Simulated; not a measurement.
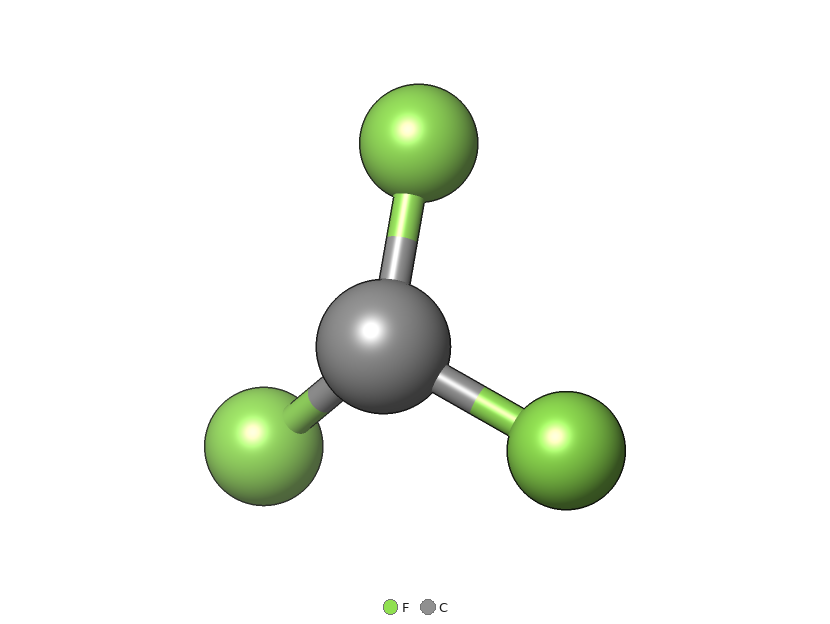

Charge 0, doublet. Computed geometry: PBE0-D4/def2-TZVP optimisation. No frequency run is at hand to confirm it as a minimum. Method: UHF-CCSD(T), frozen core/def2-TZVPP.

Predict the main results.

The species is CF₃.
- ⟨S²⟩ of the determinant: 0.754
- T1 diagnostic: 0.014

Time and hardware: the CCSD(T)/def2-TZVPP run behind this (4 atoms in its input) took 20 s on 2 threads of Arm Neoverse V1. The host was shared, and the program was a development build.
